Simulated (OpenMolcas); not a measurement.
**Two attempts at HNO3 (peroxynitrous acid)**

Wanted: energy and gradient of HNO3 (peroxynitrous acid), MP2/ANO-R1 (sfX2C).

The results are computed with OpenMolcas 26.06.

3 further runs of the same task are left out: 3 set aside as unsound or not needed.

**1. The system as given**

HNO3: 5 atoms, total charge 0, spin state singlet. SMILES: `O=NOO`. The shape is that of a GFN2-xTB optimisation. This is one conformer, not always the lowest.

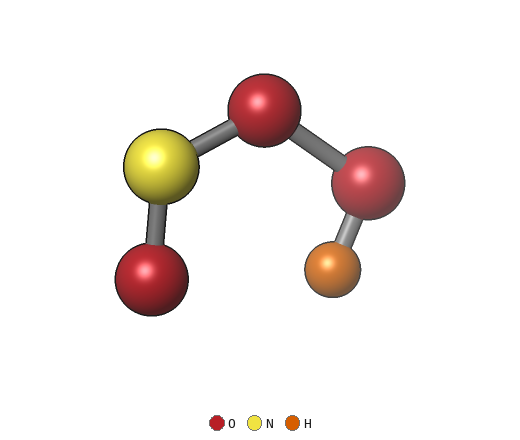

The structure, seen from a chosen angle (oxygen red, nitrogen yellow, hydrogen orange).

**2. First attempt**

struct.xyz

```xyz
5

O      0.065910    -0.913420     1.047340
N     -0.887330    -0.616080     0.379900
O     -0.768700     0.249290    -0.545570
O      0.510450     0.860430    -0.776300
H      1.079670     0.419780    -0.105350
```

mol.inp

```
* HNO3 MP2

&GATEWAY
  COORD=struct.xyz
  BASIS=ANO-R1
  GROUP=NoSym

&SEWARD

&SCF
  PRORBITALS=1 1
  Multiplicity=1

&MBPT2
  FROZEN=4
  GRDT

&ALASKA
```

Command:

```bash
$ export MOLCAS_MEM=1860
$ pymolcas mol.inp > mol.log
```

Standard output:

```text
--- Start Module: gateway ---

                                              &GATEWAY

                       available to each process: 1.9 GB of memory, 1 thread

++    Symmetry information:
      ---------------------

                    Character Table for C1

                             E
                    a        1  x, y, xy, Rz, z, xz, Ry, yz, Rx, I
--

++    Basis set information:
      ----------------------

      Basis set label: O.ANO-R...3S2P1D.

      Electronic valence basis set:
      ------------------
      Associated Effective Charge   8.000000 au
      Associated Actual Charge      8.000000 au
      Nuclear Model: Finite nucleus - Gaussian distribution
        Gaussian exponent, Xi/bohr**(-2):  5.86314E+08

      Shell  nPrim  nBasis  Cartesian Spherical Contaminant
         s      13       3        X
         p       8       2        X
         d       4       1                 X

      Basis set label: N.ANO-R...3S2P1D.

      Electronic valence basis set:
      ------------------
      Associated Effective Charge   7.000000 au
      Associated Actual Charge      7.000000 au
      Nuclear Model: Finite nucleus - Gaussian distribution
        Gaussian exponent, Xi/bohr**(-2):  6.28656E+08

[... 91 lines left out ...]
                                              &SEWARD

                       available to each process: 1.9 GB of memory, 1 thread

               SEWARD will generate:
                  Multipole Moment integrals up to order  2
                  Kinetic Energy integrals
                  Nuclear Attraction integrals (finite nuclei - Gaussian type)
                  One-Electron Hamiltonian integrals
                  Velocity integrals
                  Relativistic X2C integrals
                  Orbital angular momentum around ( -0.4324  -0.1519   0.0247 )
                  Velocity quadrupole around ( -0.4324  -0.1519   0.0247 )
                  Atomic mean-field integrals
                  Two-Electron Repulsion integrals

                   Integrals are discarded if absolute value <: 1.00E-14
                   Integral cutoff threshold is set to       <: 1.00E-16

            Nuclear Potential Energy            123.36913809 au

      Basis set specifications :
      Symmetry species         a
      Basis functions           61

--- Stop Module: seward /rc=_RC_ALL_IS_WELL_ ---
--- Module seward spent 3 seconds ---

--- Start Module: scf ---

                                                &SCF

                       available to each process: 1.9 GB of memory, 1 thread

 Unidentified key word:Multiplicity
 >>>>> Input file for module SCF  <<<<<
PRORBITALS
1 1
 ******   Error  *******
Multiplicity

 ###############################################################################
 ###    ERROR: Error in FindErrorLine                                        ###
 ###############################################################################
--- Stop Module: scf /rc=_RC_INPUT_ERROR_ ---

.####################.
.# User input error #.
.####################.

    Timing: Wall=3.88 User=3.42 System=0.42
```

It took 4.2 s on 1 thread of Arm Neoverse V2, shared host; peak memory 0.41 GiB.

**3. Diagnosis**

The job stopped with an error part of the way.

The log says `ERROR: Error in FindErrorLine`. What is wrong: the input text is malformed or holds a word that the program doesn't know (`Multiplicity=1`).

**4. The mended input**

struct.xyz is that of step 2.

mol.inp

```
* HNO3 MP2
>>> EXPORT MOLCAS_PRINT=2

&GATEWAY
  Coord=struct.xyz
  Basis=ANO-R1
  Group=NoSym

&SEWARD

&SCF
  PrOrbitals=1 1

&MBPT2
  Frozen=4
  Grdt

&ALASKA
```

Command:

```bash
$ export MOLCAS_MEM=1860
$ pymolcas mol.inp > mol.log
```

Standard output:

```text
--- Start Module: gateway ---
[...]
--- Stop Module: gateway /rc=_RC_ALL_IS_WELL_ ---
[...]
      Basis functions           61
[...]
       Convergence after  14 Iterations
[...]
::    Total SCF energy                               -279.6671576195
[...]
      Total spin, S                                     0.0000000000
[...]
      Total electronic charge=   32.000000
      Total            charge=   -0.000000
[...]
--- Start Module: mbpt2 ---
[...]
WARNING!
Default frozen orbitals as non valence orbitals is overwritten by user input.
Default values:   4
[...]
       Reference weight ( Cref**2 )         =        0.81831
::    Total MBPT2 energy                             -280.4036834490
[...]
      Dipole Moment (debye):
      Origin of the operator (angstrom)=   -0.2288   -0.0804    0.0131
                   X=  9.2371E-01               Y=  4.4586E-02               Z=  2.4128E-01           Total=  9.5574E-01
      Quadrupole Moment (debye*angstrom):
[...]
      Total MBPT2 calculations                           0.98      1.28
--- Stop Module: mbpt2 /rc=_RC_ALL_IS_WELL_ ---
[...]
--- Start Module: alaska ---
[...]
 *              Molecular gradients               *
 **************************************************
  Irreducible representation: a
 ------------------------------------------------------------------------------------------
                              X                       Y                       Z
 ------------------------------------------------------------------------------------------
  O1               -2.48875602143404E-02   -2.30217085203144E-03   -6.01334974508383E-03
  N2                2.87521951124479E-02    3.44076909713769E-02   -2.84563844088894E-02
  O3                1.51610104852828E-03   -3.50285754977646E-02    3.97147770931934E-02
  O4               -1.01798719865718E-02    1.33842488898495E-03   -4.88596210971082E-03
  H5                4.79913603996929E-03    1.58463048937030E-03   -3.59080829420932E-04
 ------------------------------------------------------------------------------------------
--- Stop Module: alaska /rc=_RC_ALL_IS_WELL_ ---
[...]
```

It took 22 s on 1 thread of Arm Neoverse V2, shared host; peak memory 0.41 GiB.

**5. Results**

At MP2/ANO-R1 (sfX2C):

| quantity | value |
| --- | --- |
| total energy | -280.40368 Eh |
| dipole moment (mean-field density) | 0.90 D |
| HOMO energy (Hartree–Fock orbitals) | -13.08 eV |
| LUMO energy (Hartree–Fock orbitals) | 2.71 eV |
| HOMO–LUMO gap (Hartree–Fock orbitals) | 15.78 eV |
| correlation energy (4 core orbitals frozen) | -736.5 mEh |
| largest force on an atom | 2.731 eV/Å |

In words: Mulliken charges of the mean-field density run from -0.28 on O1 to +0.26 on H5; they depend strongly on the basis. The largest force is 2.73 eV/Å: the shape isn't a stationary point for this species at this level.
